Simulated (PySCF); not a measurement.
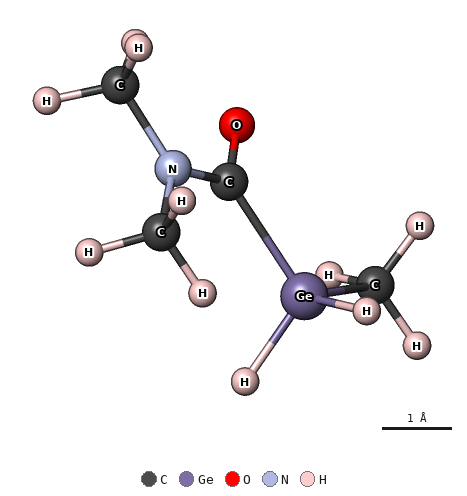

Fig. 1: The structure as given in the input (ball-and-stick view, seen at a tilt). Sticks mark near contacts.

## Run report: C4H11GeNO, NMR shielding calculation

System: C4H11GeNO, SMILES [CH3][GeH2][C](=O)N(C)C.
Method: GIAO PBE0/pcSseg-1 NMR shielding, non-relativistic, gas phase (PySCF 2.14.0).

The geometry comes from this level: GFN2-xTB. It belongs to a series of runs on one base structure; here: PBE0/pcSseg-1; aux def2-qzvpp-jkfit. Figures and captions count atoms from 1; the log counts them from 0 in places.

The input
```
{"job": {"kind": "nmr", "xc": "PBE0", "basis": "pcSseg-1", "pop": false, "scf": {"aux": "def2-qzvpp-jkfit"}}, "charge": 0, "multiplicity": 1}
C      3.207058     0.031219    -0.099653
Ge     1.456644    -0.848579    -0.158774
C      0.063036     0.588686    -0.332459
O      0.475524     1.735829    -0.384442
N     -1.247788     0.298180    -0.391494
C     -1.792645    -1.029412    -0.328700
C     -2.219920     1.362603    -0.513765
H      3.257147     0.701382     0.755009
H      3.351743     0.628892    -0.996172
H      4.018353    -0.688976    -0.025839
H      1.236076    -1.704876     1.074749
H      1.389753    -1.843142    -1.303011
H     -2.382095    -1.237677    -1.226455
H     -2.446345    -1.129709     0.543106
H     -0.993007    -1.764911    -0.254798
H     -2.896607     1.359090     0.343874
H     -2.803684     1.239705    -1.428966
H     -1.682000     2.308013    -0.548623
```

The first line tells a small driver script what to run in PySCF; the rest is the geometry in Å.

Run on 1 CPU thread, shared host.

Launch command:
```bash
OMP_NUM_THREADS=1 python <driver script> task.json out
```

Output
```
final grid: 139168 points
cycle   1  E = -2364.9853899971  dE =  1.396e-01  |g| = 1.202e+00  |ddm| = 3.744e+00
cycle   2  E = -2364.1572201754  dE =  8.282e-01  |g| = 2.289e+00  |ddm| = 2.932e+00
cycle   3  E = -2365.1374228138  dE = -9.802e-01  |g| = 4.844e-01  |ddm| = 2.599e+00
cycle   4  E = -2365.1773476282  dE = -3.992e-02  |g| = 1.262e-01  |ddm| = 3.910e-01
cycle   5  E = -2365.1793811964  dE = -2.034e-03  |g| = 4.526e-02  |ddm| = 1.184e-01
cycle   6  E = -2365.1797939055  dE = -4.127e-04  |g| = 1.366e-02  |ddm| = 3.884e-02
cycle   7  E = -2365.1798291283  dE = -3.522e-05  |g| = 2.648e-03  |ddm| = 1.021e-02
cycle   8  E = -2365.1798305428  dE = -1.414e-06  |g| = 7.822e-04  |ddm| = 2.651e-03
cycle   9  E = -2365.1798306778  dE = -1.351e-07  |g| = 2.350e-04  |ddm| = 8.838e-04
cycle  10  E = -2365.1798306905  dE = -1.263e-08  |g| = 4.062e-05  |ddm| = 2.484e-04
cycle  11  E = -2365.1798306909  dE = -4.065e-10  |g| = 1.480e-05  |ddm| = 7.223e-05
converged SCF energy = -2365.1798306909

GIAO shielding tensors (ppm)
atom      isotropic    diamagn.    paramagn.     s11        s22        s33       span
  0 C      194.022     249.774     -55.752    189.765    193.255    199.046      9.281
  1 Ge    1530.605    2757.347   -1226.742   1395.203   1498.921   1697.691    302.488
  2 C        7.033     253.215    -246.182    -66.395     12.886     74.608    141.003
  3 O     -142.051     404.655    -546.706   -522.494   -192.895    289.237    811.731
  4 N      132.006     333.700    -201.694      0.275    166.363    229.380    229.105
  5 C      147.750     247.718     -99.967    130.620    130.914    181.716     51.096
  6 C      155.135     244.993     -89.858    125.650    153.882    185.872     60.222
  7 H       31.054      30.349       0.704     25.859     28.252     39.050     13.190
  8 H       31.021      29.688       1.333     25.781     28.301     38.981     13.200
  9 H       31.548      27.662       3.886     26.075     28.131     40.439     14.364
 10 H       27.206      30.619      -3.413     20.020     23.778     37.818     17.798
 11 H       27.208      30.321      -3.113     20.032     23.750     37.842     17.810
 12 H       28.896      30.041      -1.144     25.063     26.294     35.333     10.270
 13 H       28.883      30.626      -1.743     25.101     26.207     35.341     10.240
 14 H       28.416      31.851      -3.434     22.837     30.128     32.284      9.447
 15 H       29.602      29.270       0.332     24.695     27.404     36.706     12.012
 16 H       29.603      28.685       0.918     24.688     27.418     36.702     12.015
 17 H       26.725      30.286      -3.561     21.260     27.616     31.300     10.040
```

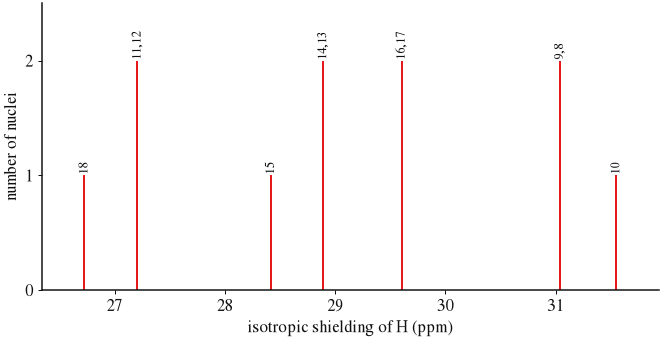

Fig. 2: Isotropic shieldings of the hydrogen nuclei in this fixed geometry, labelled by atom number; shielding grows to the right, so chemical shift grows to the left. The least shielded is H18 (26.7 ppm), the most shielded H10 (31.5 ppm).

Key numbers

- outcome: converged
- total energy: −2365.179831 hartree
- HOMO: −6.79 eV
- LUMO: 0.26 eV
- dipole moment: 3.12 D
- isotropic shielding, C: 7.0 to 194.0 ppm
- isotropic shielding, Ge: 1530.6 ppm
- isotropic shielding, O: −142.1 ppm
- isotropic shielding, N: 132.0 ppm
- isotropic shielding, H: 26.7 to 31.5 ppm
- wall time: 30 s
- peak memory: 0.82 GiB

Remarks

Settings chosen away from the usual ones: PBE0/pcSseg-1; aux def2-qzvpp-jkfit. Spin–orbit coupling is left out, which matters for the heavy atoms.

Hardware used: one thread of Arm Neoverse V2. The machine was shared with other jobs.
